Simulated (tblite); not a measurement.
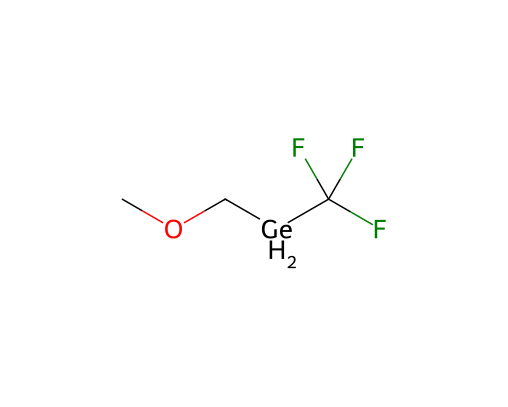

(Drawn from a calculation with tblite.)

2D structure.

Q: Transcribe the drawing into SMILES.

A: CO[CH2][GeH2][C](F)(F)F

Q: Give the formula, hydrogens included.

A: C3H7F3GeO.

Q: An optimisation with GFN2-xTB gave a structure of which point group?

A: C1. Other conformers may differ.

The GFN2-xTB harmonic vibrations run behind this (15 atoms in its input) took 0.39 s on one thread of Arm Neoverse V2, with a peak memory of 0.18 GiB. The host was shared, so the time is rough.
